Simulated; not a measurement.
Si$_{3}$H$_{10}$O$_{2}$: several calculations on one system

## 1. Relaxation

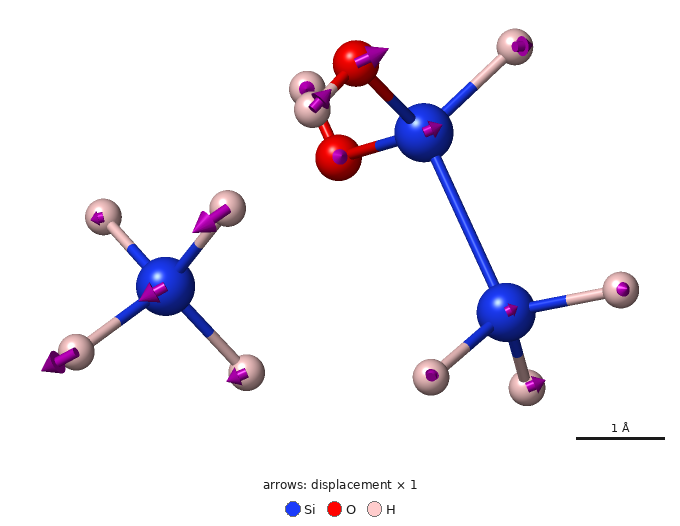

A relaxation of Si₃H₁₀O₂. The starting structure is drawn; purple arrows show the displacements, at their true length. The two geometries are superimposed by the best rigid fit.

Style: ball-and-stick. Shown at a tilt.

The run was meant to prepare an end point of a later path (reaction) calculation, from a guessed geometry; whether the relaxed structure still is that end point isn't judged here.

The calculation used an electronic-structure code, RKS r2SCANh-D4/6-31G*.

Input file:
```yaml
crystal:
  periodic: [false, false, false]
  atoms:
    - { symbol: Si, position_ang: [-0.189657, -0.218084, -0.079482] }
    - { symbol: O, position_ang: [-0.518501, -0.525531, 1.52763] }
    - { symbol: H, position_ang: [-0.657967, 0.223189, 2.114313] }
    - { symbol: O, position_ang: [1.424104, 0.062781, -0.393244] }
    - { symbol: H, position_ang: [2.024784, -0.666744, -0.192226] }
    - { symbol: Si, position_ang: [-1.392719, 1.591227, -0.954446] }
    - { symbol: H, position_ang: [-2.76229, 1.127427, -1.314079] }
    - { symbol: H, position_ang: [-1.536384, 2.700229, 0.028795] }
    - { symbol: H, position_ang: [-0.740271, 2.119426, -2.181384] }
    - { symbol: H, position_ang: [-0.562528, -1.496491, -0.736206] }
    - { symbol: Si, position_ang: [1.731347, 2.229999, 1.369999] }
    - { symbol: H, position_ang: [3.004482, 1.475067, 1.418403] }
    - { symbol: H, position_ang: [1.477508, 2.804536, 0.030087] }
    - { symbol: H, position_ang: [1.827916, 3.358656, 2.339956] }
    - { symbol: H, position_ang: [0.614077, 1.375413, 1.796084] }
basis:
  gaussian: { orbitals: "6-31G*" }
hamiltonian:
  xc: r2scanh
  dispersion: d4
relax:
  f_tol: 0.03
  max_steps: 50
output:
  orbitals: {}
```

Command:
```bash
dft run input.yaml --threads 4 --pin off --max-ram 5120MiB --backend cpu --events-out ev --progress --plain --runs-dir out
```

### What happened in the run?

H15 moves most after the best rigid fit: 0.52 Å. Largest moves by element: H 0.52 Å, O 0.42 Å, Si 0.35 Å. Among the contacts that change: Si1–Si11 3.433 → 4.017 Å, Si11–H15 1.470 → 1.488 Å, Si1–O2 1.669 → 1.660 Å, Si1–Si6 2.342 → 2.337 Å. Bond angles that change, for instance: Si1–O2–H3 118.2° → 115.3°, O4–Si1–H10 107.7° → 110.5°, O4–Si1–Si6 107.3° → 104.8°. After 7 accepted moves (8 points after the start) the energy has fallen by 5.71 kcal/mol. Largest force component: 0.44 eV/Å at the start, 0.028 eV/Å at the end. The line search rejected the trial step at point 4 of the run, counted from 0.

## 2. Relaxation

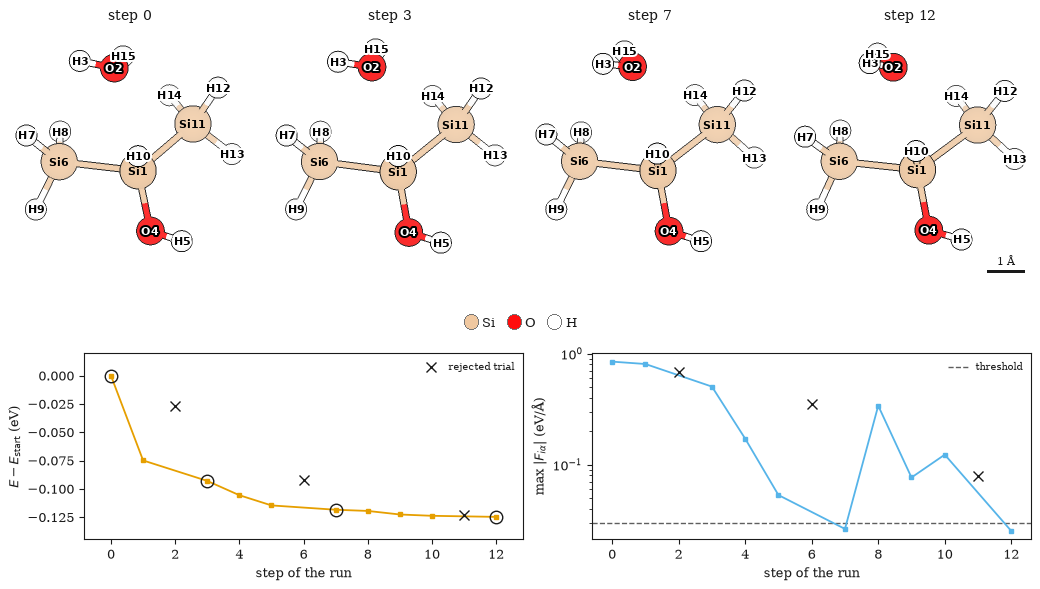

Frames of a relaxation of Si3H10O2, marked on the history of the run. Style: ball-and-stick. Shown face on.

The run was meant to prepare an end point of a later path (reaction) calculation, from a guessed geometry; whether the relaxed structure still is that end point isn't judged here.

Level of theory: RKS r2SCANh-D4/6-31G*. (no spin polarisation; force threshold 0.03 eV/Å; at most 50 steps)

What happens along the run?

Answer. The largest move after the best rigid fit is that of H15, 0.70 Å. Largest moves by element: H 0.70 Å, Si 0.15 Å, O 0.14 Å. Some distances before and after: Si1–Si11 2.259 → 2.348 Å, O2–H15 0.983 → 0.966 Å, Si11–H14 1.496 → 1.491 Å. The energy falls by 0.125 eV in 9 accepted moves (12 points after the start). Largest force component: 0.85 eV/Å at the start, 0.025 eV/Å at the end. The line search rejected the trial steps at points 2, 6, 11 of the run, counted from 0. The forces were under the threshold at step 7 (counted from 0), but the run went on from there. From step 0 to 3: H15 moves most (0.28 Å), energy −0.093 eV. From step 3 to 7: H15 moves most (0.31 Å), energy −0.025 eV. From step 7 to 12: H3 moves most (0.23 Å), energy −0.006 eV.

## 3. Path

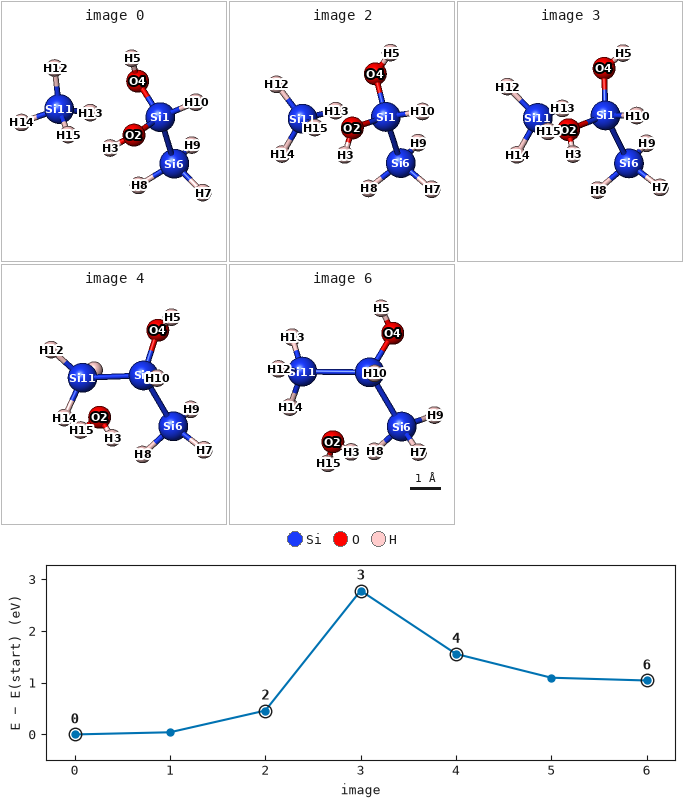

A search for the minimum-energy path of Si$_{3}$H$_{10}$O$_{2}$, made up at the start of Si$_{2}$H$_{6}$O$_{2}$ and SiH₄ by the nudged elastic band. Images are numbered from 0 (start) to 6 (end). A ball-and-stick model, seen from a free direction.

Computed with an electronic-structure code, RKS r2SCANh-D4/6-31G*. Set-up: 5 movable images; climbing image; force threshold 0.03 eV/Å; iteration limit 60; starting path through a guess of the saddle point.

### What happens along the path, and what is the barrier?

Breaking: Si11–H15 (1.49 → 2.06 at the top → 3.37 Å), Si1–O2 (1.66 → 1.87 at the top → 2.87 Å). Forming: O2–H15 (3.09 → 1.09 at the top → 0.97 Å), Si1–Si11 (4.02 → 2.77 at the top → 2.35 Å). The energy climbs by 2.78 eV to image 3 and then falls by 1.74 eV, so the end point sits at +1.04 eV. The band converged in 31 iterations. The largest component of the band force went from 27 to 0.027 eV/Å. The climbing image converged on the top of the path. Its vibrational analysis gives 2 imaginary modes over 30i cm⁻¹, so it isn't confirmed as a transition state.

Limits of the set-up: the start holds two separate molecules, 2.4 Å apart at their closest, whose relative position is a soft coordinate.

The run took 4.4 min on 4 threads of Intel(R) Xeon(R) 6975P-C (Granite Rapids), with other jobs on the host, peak memory 0.34 GiB.
